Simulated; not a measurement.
Geometry relaxation of TiSi16 (part 3 of 3)

Continued. System: TiSi16 (defect cell, 17 atoms in the cell). Method: DFT LDA, scalar-relativistic, plane waves, PAW, PAW set soft_1, no spin polarisation; cutoff 420 eV, 2×2×2 k-mesh, Gaussian smearing of 0.02 eV. It belongs to a series of runs on one base structure; here: end point B relaxed.

Geometry of the input (Å; fractional positions):
```
0.0000  5.4300  5.4300
5.4300  0.0000  5.4300
5.4300  5.4300  0.0000
Si 0.0000  0.0000  0.0000
Si 0.1250  0.1250  0.1250
Si -0.0000  0.0000  0.5000
Si 0.1250  0.1250  0.6250
Si -0.0000  0.5000  0.0000
Si 0.1250  0.6250  0.1250
Si -0.0000  0.5000  0.5000
Si 0.1250  0.6250  0.6250
Si 0.5000  -0.0000  0.0000
Si 0.6250  0.1250  0.1250
Si 0.5000  0.0000  0.5000
Si 0.6250  0.1250  0.6250
Si 0.5000  0.5000  0.0000
Si 0.6250  0.6250  0.1250
Si 0.5000  0.5000  0.5000
Si 0.6250  0.6250  0.6250
Ti 0.8128  0.5609  0.8203
```

**Trajectory as extended XYZ, continued**
```
17
Lattice="0.0000 5.4300 5.4300 5.4300 0.0000 5.4300 5.4300 5.4300 0.0000" Properties=species:S:1:pos:R:3:forces:R:3 step=7 energy=-12186.09310
Si    0.1896   -0.1860    0.1877   -0.2654   0.2650  -0.2656
Si    1.4437    1.3645    1.4417    0.0903   0.1249   0.0895
Si    2.6932    2.7408    0.0043    0.0354  -0.0350  -0.0038
Si    4.0694    3.9900    1.4419   -0.1239  -0.0899   0.0900
Si    2.8423    0.1363    2.8394    0.0651  -0.4211   0.0658
Si    4.2764    1.1584    4.2743    0.0507  -0.0506   0.0506
Si    5.2988    2.5927    2.8399    0.4207  -0.0649   0.0645
Si    6.7306    4.1347    4.1467    0.1909  -0.1920   0.0202
Si    0.0061    2.7410    2.6908   -0.0032  -0.0352   0.0354
Si    1.4436    3.9903    4.0670    0.0903  -0.0894  -0.1238
Si    2.6930    5.4278    2.6908    0.0354   0.0042   0.0351
Si    3.9813    6.8828    3.9791    0.1215  -0.1220   0.1217
Si    2.8422    2.5934    5.2959    0.0646  -0.0657   0.4208
Si    4.1492    4.1348    6.7276    0.0199  -0.1918   0.1913
Si    5.3299    5.5352    5.3270   -0.0547   0.0548  -0.0546
Si    6.7303    6.7160    6.7275    0.1914  -0.0215   0.1920
Ti    7.0800    9.2149    7.0777   -0.9290   0.9305  -0.9293
17
Lattice="0.0000 5.4300 5.4300 5.4300 0.0000 5.4300 5.4300 5.4300 0.0000" Properties=species:S:1:pos:R:3:forces:R:3 step=8 energy=-12186.49117
Si    0.1551   -0.1514    0.1531   -0.3663   0.3678  -0.3670
Si    1.4540    1.3666    1.4519    0.0401   0.0415   0.0400
Si    2.7045    2.7296    0.0081    0.0570  -0.0555   0.0542
Si    4.0675    3.9796    1.4523   -0.0435  -0.0396   0.0393
Si    2.8463    0.0935    2.8436   -0.1041  -0.6505  -0.1054
Si    4.2660    1.1689    4.2638   -0.0598   0.0595  -0.0600
Si    5.3420    2.5886    2.8441    0.6422   0.0994  -0.0987
Si    6.7495    4.1155    4.1446    0.0429  -0.0417  -0.0057
Si    0.0101    2.7296    2.7022    0.0535  -0.0543   0.0552
Si    1.4540    3.9801    4.0650    0.0400  -0.0402  -0.0417
Si    2.7043    5.4240    2.7020    0.0576  -0.0547   0.0570
Si    3.9984    6.8656    3.9963    0.0352  -0.0351   0.0351
Si    2.8462    2.5891    5.3389   -0.1012   0.1031   0.6464
Si    4.1474    4.1158    6.7465   -0.0097  -0.0439   0.0451
Si    5.3377    5.5276    5.3347    0.1405  -0.1401   0.1407
Si    6.7494    6.7182    6.7467    0.0409   0.0017   0.0409
Ti    6.9671    9.3266    6.9654   -0.4658   0.4830  -0.4759
17
Lattice="0.0000 5.4300 5.4300 5.4300 0.0000 5.4300 5.4300 5.4300 0.0000" Properties=species:S:1:pos:R:3:forces:R:3 step=9 energy=-12186.71887
Si    0.0870   -0.0836    0.0852   -0.2430   0.2432  -0.2434
Si    1.4563    1.3570    1.4543   -0.0375   0.0129  -0.0379
Si    2.7235    2.7107    0.0238    0.0389  -0.0376   0.0090
Si    4.0775    3.9765    1.4555   -0.0226   0.0415  -0.0413
Si    2.8349    0.0040    2.8322   -0.0372  -0.0334  -0.0405
Si    4.2206    1.2139    4.2185   -0.2977   0.2930  -0.2963
Si    5.4322    2.5994    2.8336    0.0203   0.0292  -0.0281
Si    6.7672    4.0980    4.1538    0.0581  -0.0561  -0.0084
Si    0.0260    2.7106    2.7213    0.0075  -0.0351   0.0363
Si    1.4567    3.9772    4.0751   -0.0390   0.0398  -0.0178
Si    2.7233    5.4083    2.7210    0.0402  -0.0105   0.0403
Si    4.0211    6.8429    4.0189   -0.0073   0.0070  -0.0069
Si    2.8353    2.6003    5.4288   -0.0309   0.0354   0.0254
Si    4.1572    4.0984    6.7639   -0.0172  -0.0594   0.0624
Si    5.3601    5.5059    5.3568    0.1013  -0.0998   0.1000
Si    6.7673    6.7095    6.7644    0.0549   0.0028   0.0560
Ti    6.8533    9.4387    6.8524    0.4107  -0.3728   0.3909
17
Lattice="0.0000 5.4300 5.4300 5.4300 0.0000 5.4300 5.4300 5.4300 0.0000" Properties=species:S:1:pos:R:3:forces:R:3 step=10 energy=-12186.81946
Si    0.0167   -0.0120    0.0140   -0.0482   0.0479  -0.0472
Si    1.4112    1.3540    1.4090   -0.0228  -0.1110  -0.0240
Si    2.7624    2.6722    0.0282    0.0234  -0.0250  -0.0428
Si    4.0805    4.0232    1.4090    0.1104   0.0229  -0.0218
Si    2.8035   -0.0021    2.8011    0.0571   0.0573   0.0531
Si    4.1287    1.3045    4.1269   -0.0061   0.0051  -0.0064
Si    5.4359    2.6309    2.8019   -0.0642  -0.0560   0.0593
Si    6.8135    4.0504    4.1555    0.0369  -0.0372  -0.1118
Si    0.0305    2.6720    2.7602   -0.0433  -0.0250   0.0238
Si    1.4114    4.0231    4.0780   -0.0220   0.0242   0.1102
Si    2.7624    5.4042    2.7600    0.0237   0.0424   0.0242
Si    4.0908    6.7737    4.0886    0.0426  -0.0405   0.0419
Si    2.8040    2.6312    5.4336    0.0607  -0.0534  -0.0596
Si    4.1587    4.0506    6.8113   -0.1170  -0.0360   0.0351
Si    5.4362    5.4294    5.4334   -0.0655   0.0611  -0.0633
Si    6.8139    6.7077    6.8118    0.0391   0.1101   0.0386
Ti    6.8390    9.4547    6.8371   -0.0050   0.0131  -0.0095
17
Lattice="0.0000 5.4300 5.4300 5.4300 0.0000 5.4300 5.4300 5.4300 0.0000" Properties=species:S:1:pos:R:3:forces:R:3 step=11 energy=-12186.82311
Si    0.0035   -0.0002    0.0016    0.0436  -0.0410   0.0425
Si    1.4018    1.3422    1.3995    0.0059   0.1003   0.0053
Si    2.7712    2.6633    0.0229   -0.0228   0.0217   0.0232
Si    4.0921    4.0317    1.4008   -0.1003  -0.0063   0.0071
Si    2.8021    0.0054    2.7992   -0.0361  -0.0283  -0.0370
Si    4.1199    1.3124    4.1182   -0.0057   0.0016  -0.0041
Si    5.4283    2.6320    2.8012    0.0243   0.0359  -0.0330
Si    6.8232    4.0407    4.1369    0.0103  -0.0123   0.0888
Si    0.0253    2.6635    2.7686    0.0234   0.0226  -0.0228
Si    1.4027    4.0321    4.0896    0.0072  -0.0057  -0.1002
Si    2.7718    5.4097    2.7694   -0.0221  -0.0235  -0.0211
Si    4.1094    6.7563    4.1068   -0.0213   0.0219  -0.0214
Si    2.8034    2.6327    5.4260   -0.0331   0.0370   0.0258
Si    4.1396    4.0412    6.8205    0.0893  -0.0124   0.0107
Si    5.4479    5.4179    5.4451    0.0336  -0.0341   0.0337
Si    6.8241    6.7263    6.8219    0.0111  -0.0875   0.0114
Ti    6.8331    9.4604    6.8311   -0.0073   0.0099  -0.0088
17
Lattice="0.0000 5.4300 5.4300 5.4300 0.0000 5.4300 5.4300 5.4300 0.0000" Properties=species:S:1:pos:R:3:forces:R:3 step=12 energy=-12186.82570
Si    0.0057   -0.0020    0.0035   -0.0020   0.0040  -0.0025
Si    1.4022    1.3490    1.3997    0.0053   0.0058   0.0043
Si    2.7706    2.6640    0.0243   -0.0061   0.0055  -0.0008
Si    4.0850    4.0318    1.4010   -0.0049  -0.0063   0.0082
Si    2.8001    0.0033    2.7972   -0.0018   0.0025  -0.0032
Si    4.1193    1.3122    4.1178    0.0022  -0.0084   0.0038
Si    5.4291    2.6339    2.7995   -0.0035   0.0054  -0.0008
Si    6.8235    4.0398    4.1439    0.0052  -0.0096  -0.0060
Si    0.0269    2.6643    2.7679   -0.0012   0.0055  -0.0059
Si    1.4031    4.0321    4.0827    0.0079  -0.0050  -0.0054
Si    2.7712    5.4088    2.7688   -0.0056  -0.0004  -0.0054
Si    4.1082    6.7580    4.1054    0.0006   0.0012   0.0001
Si    2.8016    2.6346    5.4272    0.0002   0.0058  -0.0032
Si    4.1468    4.0403    6.8210   -0.0054  -0.0086   0.0054
Si    5.4489    5.4171    5.4461    0.0018  -0.0037   0.0021
Si    6.8247    6.7197    6.8227    0.0077   0.0070   0.0089
Ti    6.8326    9.4607    6.8306   -0.0004  -0.0004   0.0005
17
Lattice="0.0000 5.4300 5.4300 5.4300 0.0000 5.4300 5.4300 5.4300 0.0000" Properties=species:S:1:pos:R:3:forces:R:3 step=13 energy=-12186.82581
Si    0.0061   -0.0028    0.0040   -0.0015   0.0045  -0.0026
Si    1.4026    1.3501    1.3998    0.0027   0.0017   0.0017
Si    2.7703    2.6645    0.0237   -0.0006  -0.0008  -0.0017
Si    4.0837    4.0315    1.4019   -0.0015  -0.0040   0.0069
Si    2.7995    0.0035    2.7965   -0.0013   0.0070  -0.0039
Si    4.1194    1.3104    4.1184    0.0012  -0.0107   0.0040
Si    5.4275    2.6340    2.7997   -0.0092   0.0059   0.0010
Si    6.8236    4.0389    4.1427    0.0022  -0.0085  -0.0015
Si    0.0267    2.6649    2.7674   -0.0023  -0.0003  -0.0006
Si    1.4041    4.0321    4.0814    0.0064  -0.0025  -0.0016
Si    2.7713    5.4101    2.7688    0.0003   0.0000   0.0009
Si    4.1095    6.7579    4.1063    0.0002   0.0022  -0.0006
Si    2.8017    2.6350    5.4261    0.0022   0.0074  -0.0087
Si    4.1459    4.0396    6.8211   -0.0011  -0.0072   0.0026
Si    5.4503    5.4162    5.4473   -0.0041   0.0004  -0.0030
Si    6.8253    6.7215    6.8235    0.0059   0.0029   0.0076
Ti    6.8321    9.4601    6.8304    0.0004   0.0018  -0.0006
17
Lattice="0.0000 5.4300 5.4300 5.4300 0.0000 5.4300 5.4300 5.4300 0.0000" Properties=species:S:1:pos:R:3:forces:R:3 step=14 energy=-12186.82614
Si    0.0077   -0.0066    0.0062    0.0023   0.0041  -0.0022
Si    1.4036    1.3536    1.3992   -0.0057  -0.0145  -0.0102
Si    2.7700    2.6658    0.0220    0.0075  -0.0117  -0.0020
Si    4.0780    4.0306    1.4065    0.0091   0.0093   0.0094
Si    2.7958    0.0039    2.7920    0.0024   0.0049  -0.0020
Si    4.1191    1.3000    4.1212   -0.0061  -0.0084  -0.0003
Si    5.4182    2.6349    2.8015   -0.0143   0.0079   0.0062
Si    6.8231    4.0341    4.1388   -0.0129   0.0036   0.0080
Si    0.0271    2.6672    2.7658   -0.0031  -0.0105   0.0082
Si    1.4088    4.0328    4.0762    0.0096   0.0134   0.0097
Si    2.7734    5.4169    2.7706    0.0090  -0.0041   0.0109
Si    4.1154    6.7599    4.1099   -0.0002  -0.0013  -0.0003
Si    2.8026    2.6376    5.4193    0.0070   0.0114  -0.0143
Si    4.1433    4.0363    6.8207    0.0057   0.0059  -0.0118
Si    5.4553    5.4146    5.4514   -0.0086   0.0016  -0.0071
Si    6.8285    6.7292    6.8283   -0.0061  -0.0113  -0.0027
Ti    6.8297    9.4570    6.8297    0.0046  -0.0005   0.0005
17
Lattice="0.0000 5.4300 5.4300 5.4300 0.0000 5.4300 5.4300 5.4300 0.0000" Properties=species:S:1:pos:R:3:forces:R:3 step=15 energy=-12186.82631
Si    0.0078   -0.0088    0.0061    0.0045   0.0010  -0.0027
Si    1.4039    1.3525    1.3978   -0.0099  -0.0160  -0.0113
Si    2.7704    2.6671    0.0233    0.0063  -0.0119  -0.0041
Si    4.0763    4.0323    1.4103    0.0076   0.0147   0.0097
Si    2.7940    0.0015    2.7901    0.0067  -0.0064   0.0039
Si    4.1173    1.2945    4.1215   -0.0088   0.0004  -0.0038
Si    5.4134    2.6346    2.8027   -0.0091   0.0064   0.0095
Si    6.8214    4.0314    4.1385   -0.0154   0.0107   0.0087
Si    0.0303    2.6688    2.7652   -0.0050  -0.0107   0.0077
Si    1.4130    4.0356    4.0745    0.0087   0.0173   0.0077
Si    2.7754    5.4227    2.7719    0.0079  -0.0084   0.0106
Si    4.1187    6.7636    4.1115    0.0004  -0.0044   0.0003
Si    2.8028    2.6383    5.4160    0.0092   0.0095  -0.0116
Si    4.1431    4.0341    6.8196    0.0062   0.0125  -0.0141
Si    5.4555    5.4140    5.4519   -0.0071  -0.0010  -0.0068
Si    6.8281    6.7312    6.8291   -0.0070  -0.0139  -0.0038
Ti    6.8282    9.4543    6.8293    0.0047   0.0001   0.0002
17
Lattice="0.0000 5.4300 5.4300 5.4300 0.0000 5.4300 5.4300 5.4300 0.0000" Properties=species:S:1:pos:R:3:forces:R:3 step=16 energy=-12186.82634
Si    0.0063   -0.0150    0.0021    0.0110  -0.0135   0.0035
Si    1.4030    1.3412    1.3932   -0.0189   0.0165   0.0144
Si    2.7710    2.6700    0.0314   -0.0028   0.0053  -0.0031
Si    4.0741    4.0411    1.4220   -0.0118  -0.0036  -0.0089
Si    2.7904   -0.0124    2.7868    0.0110  -0.0238   0.0177
Si    4.1091    1.2810    4.1190    0.0011   0.0235  -0.0057
Si    5.4016    2.6344    2.8073    0.0198   0.0013   0.0097
Si    6.8133    4.0253    4.1423   -0.0021   0.0117  -0.0054
Si    0.0414    2.6725    2.7632    0.0051   0.0020  -0.0059
Si    1.4260    4.0469    4.0702   -0.0193  -0.0164  -0.0123
Si    2.7824    5.4399    2.7771   -0.0038  -0.0096  -0.0079
Si    4.1266    6.7772    4.1163   -0.0028  -0.0006  -0.0016
Si    2.8042    2.6408    5.4068    0.0107  -0.0009   0.0040
Si    4.1458    4.0293    6.8130   -0.0036   0.0040   0.0033
Si    5.4541    5.4156    5.4513    0.0075  -0.0065  -0.0006
Si    6.8258    6.7344    6.8299    0.0004  -0.0001   0.0022
Ti    6.8244    9.4456    6.8273   -0.0015   0.0106  -0.0035
```

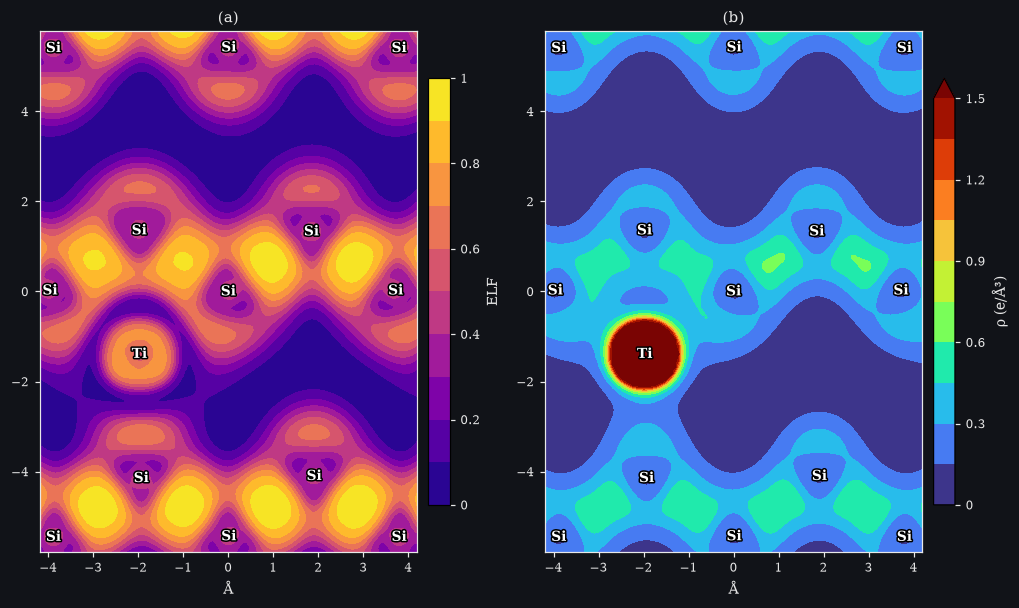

Fig. 1: (a) ELF; (b) valence pseudo-density on the (11̄0) plane of the calculation cell. Ti–Si (2.42 Å): ρ at the midpoint is about 0.39 e/Å³; the ELF is about 0.35 at the midpoint. Ti–Si (2.75 Å): ρ is about 0.27 e/Å³ halfway; the ELF is about 0.35 at the midpoint. Away from the nuclei the density in this plane falls to 0.02 e/Å³ at its lowest. The strong features right at Ti lie inside the PAW spheres (semicore, d or f shells) and say nothing about bonding. The plotted fields are those of the smooth pseudo-waves, so they aren't physical inside the PAW spheres.

Run time: the LDA relaxation behind this (17 atoms in its input) took 1.8 min of wall time on one thread of Arm Neoverse V1, with a peak memory of 0.51 GiB. The command was `dft run input.yaml --threads 1 --pin off --max-ram 3072MiB --backend cpu --events-out ev --progress --plain --runs-dir out`. The host was shared, so the time is rough. The program was a development build.
